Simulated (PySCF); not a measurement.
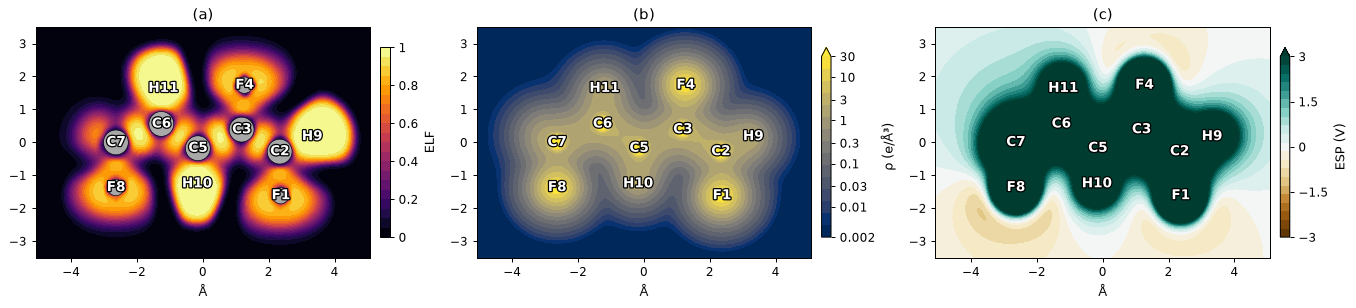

*C5H5F3 (SMILES F/C=C(F)\C=C\CF). (a) electron localisation function; (b) total electron density; (c) electrostatic potential on the plane of atoms F1, C2 and H9. Grey discs cover the atomic cores in the ELF map.*

Geometry: GFN2-xTB.

All numbers below come from PBE0/pcSseg-1, SCF density, gas phase, non-relativistic in PySCF.

```xyz
13

F    -2.4192    1.6077    1.1956
C    -2.5481    0.3870    0.6660
C    -1.4976   -0.2670    0.1663
F    -1.7379   -1.4953   -0.3447
C    -0.1324    0.1986    0.1142
C     0.8658   -0.5162   -0.4029
C     2.2810   -0.0563   -0.4677
F     2.4454    1.1951    0.0646
H    -3.5574    0.0071    0.6893
H     0.0375    1.1820    0.5274
H     0.6939   -1.5005   -0.8151
H     2.6284   -0.0094   -1.5083
H     2.9361   -0.7322    0.0975
```

Describe what can be read from this map.

The plane passes through F, C and H nuclei.
C–C (1.33 Å): ρ is about 2.3 e/Å³ halfway; the ELF peaks at about 0.90 between the atoms (a multiple bond).
C–F (1.34 Å): ρ is about 2.3 e/Å³ halfway; the ELF peaks at about 0.85 between the atoms: a polar covalent bond.
C–H (1.08 Å): ρ is about 2.1 e/Å³ halfway; the ELF climbs to about 1 towards the hydrogen, as it does in any bond to H (a covalent bond by its length).
C–C (1.44 Å): the density is about 1.9 e/Å³ at the midpoint; the ELF peaks at about 0.95 between the atoms: a covalent bond.
C–C (1.49 Å): ρ at the midpoint is about 1.8 e/Å³; the ELF peaks at about 0.95 between the atoms: a shared electron pair.
The ELF also peaks beside F1, F8 and F4, away from the bonds: lone-pair regions.
Outside the dense part of the molecule the potential is most negative (−1.0 V) near F8.

Run time: the PBE0/pcSseg-1 NMR shielding run behind this (13 atoms in its input) took 41 s of wall time on one thread of Arm Neoverse N1, with a peak memory of 0.7 GiB. The host was shared, so the time is rough.
